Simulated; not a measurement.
## Single-point calculation, with input and output: WO (part 1 of 3)

WO (F-43m, 2 atoms in the cell), computed with DFT PBEsol+U, scalar-relativistic, plane waves, PAW, Ueff = 1 eV on W d.

The structure was built on a prototype by a generator; it need not be a known phase. The run did not end well. It belongs to a series of runs on one base structure; here: large parallel starting moments. Figures and captions count atoms from 1; the log counts them from 0 in places.

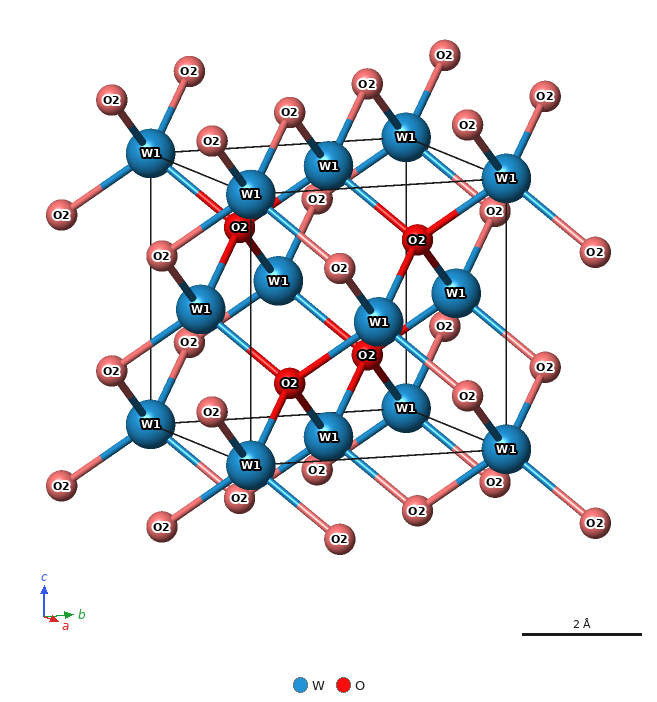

Figure 1. The structure (ball-and-stick view of the cell 4 times as large as that of the calculation, set on its symmetry axes, seen slightly off an axis; neighbours outside the cell are drawn fainter; atoms are numbered from 1 in the order of the input). An atom can appear more than once, as a periodic image. Near neighbours in the periodic cell (some may lie outside the picture): W has 4 O at 2.01 Å; O has 4 W at 2.01 Å.

## Input
```yaml
crystal:
  lattice:
    - [0.0, 2.323468679, 2.323468679]
    - [2.323468679, 0.0, 2.323468679]
    - [2.323468679, 2.323468679, 0.0]
  atoms:
    - { symbol: W, position: [0.0, 0.0, 0.0], spin: 2.5 }
    - { symbol: O, position: [0.25, 0.25, 0.25] }
basis:
  ecutwfc: 420
kpoints:
  mp_grid: { grid: [16, 16, 16] }
hamiltonian:
  xc: pbesol
  hubbard: { sites: [{ species: W, l: d, u_eff: 1.0 }] }
scf:
  occupations: { method: gaussian, width: 0.05 }
output:
  forces: true
  stress: true
  eigenvalues: true
  populations: true
  write_density: true
  write_potential: true
  elf: true
  volumetric_format: npy
magnetization:
  spin_polarized: true
```

Launch command:
```bash
dft run input.yaml --threads 1 --pin off --max-ram 2560MiB --backend cpu --events-out ev --progress --plain --runs-dir out
```

## Log
```
W: projections on atomic orbitals take those of the free atom [Kr 4d10 4f14] 5s2 5p6 5d4 6s2, of charge +0.00 (hamiltonian.pseudopotentials.projection_atoms); the dataset's partial waves leave at most 6.5e-5 of an orbital's norm unspanned inside its sphere
O: projections on atomic orbitals take those of the free atom [He] 2s2 2p4, of charge +0.00 (hamiltonian.pseudopotentials.projection_atoms); the dataset's partial waves leave at most 1.9e-8 of an orbital's norm unspanned inside its sphere
Engine: dft, aarch64-unknown-linux-gnu
Pseudopotentials: kind: paw
Pseudopotential: W, paw, valence charge 14, recommended cutoff 420 eV (normal), W.paw
Pseudopotential: O, paw, valence charge 6, recommended cutoff 420 eV (normal), O.paw
Functional definition: PBEsol
  exchange = pbesol_x
  correlation = pbesol_c
Crystal: 2 atoms, lattice volume = 25.087 Å³
Basis set: ecut = 420 eV, 531 PW (Γ), exchange–correlation on 48×48×48 points (8 copies of the dense FFT grid, shifted against one another)
Bands: 16, of which v1, the nominal top of the filled ones, is band 10 counted from 1 (9 counted from 0)
Symmetry: 24 space group operations
Space group: F-43m (ITA 216), of the structure as read, at distance tolerance 2.9e-5 Å
Magnetic group: BNS 216.74 (UNI 1576), of the structure as read, at distance tolerance 2.9e-5 Å
k-points: 145 of 4096 (time reversal used)
Non-local potential: W, projectors of the file, l = 0: 3, l = 1: 2, l = 2: 2, l = 3: 1
Non-local potential: O, projectors of the file, l = 0: 2, l = 1: 2, l = 2: 1
PAW form: soft (Blöchl's): semilocal exchange-correlation on the pseudo side does not see the compensation charge
PAW frozen core: W, regenerated for the run's functional, and the local potential with it (the file was generated under x = pbe(κ = 0.804, μ = 0.2195149727645171), c = pbe(β = 0.06672455060314922))
PAW frozen core: O, regenerated for the run's functional, and the local potential with it (the file was generated under x = pbe(κ = 0.804, μ = 0.2195149727645171), c = pbe(β = 0.06672455060314922))
PAW one-centre angular grid: W, 590 points (default); XC on 64 Gauss nodes
PAW one-centre angular grid: O, 110 points (default); XC on 64 Gauss nodes
Initial density: superposition of atomic densities (chi_scale 0.1, normalization cell, long waves kept (reshape's long-wave potential 0.00 eV rms))
Starting moments: Σ|m| = 2.5 μB on 1 of 2 sites
Initial wavefunctions: pseudopotential atomic-orbital guess
Functional: x = pbesol(κ = 0.804, μ = 0.12345679012345678), c = pbesol(β = 0.046)
iter 1 solved again at ethr=8.93e-4 eV; its pass at ethr=3.10e-3 eV (dr2=1.79e-1 eV) is discarded
```

The PBEsol+U single point behind this (2 atoms in its input) was stopped at its time limit after 4.2 min of wall time on one thread of Arm Neoverse V2, with a peak memory of 2 GiB. The host was shared with other jobs. The program was a development build.
